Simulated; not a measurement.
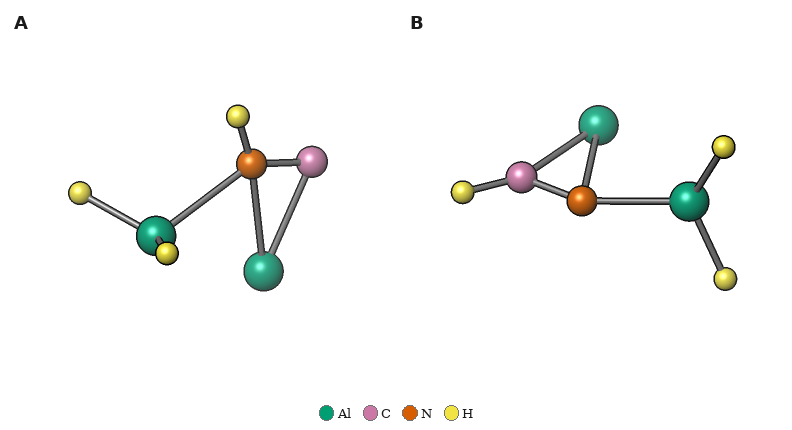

2 stationary structures of one formula. Geometries: PBE-D4/def2-SVP. Electronic energies: PBE-D4/def2-SVP, without zero-point energy. No frequency run is at hand to confirm each as a minimum. Each is one conformer, not always the lowest.

Rank them by energy, lowest first.

B is lowest (Cs); A lies 194.1 kJ/mol above it (Cs).

Timing: of two timed runs behind this (inputs of 7 atoms), the shorter took 25 s of wall time and the longer 34 s, on 2 threads of Arm Neoverse V1. The hosts were shared, so the times are rough. The program was a development build.
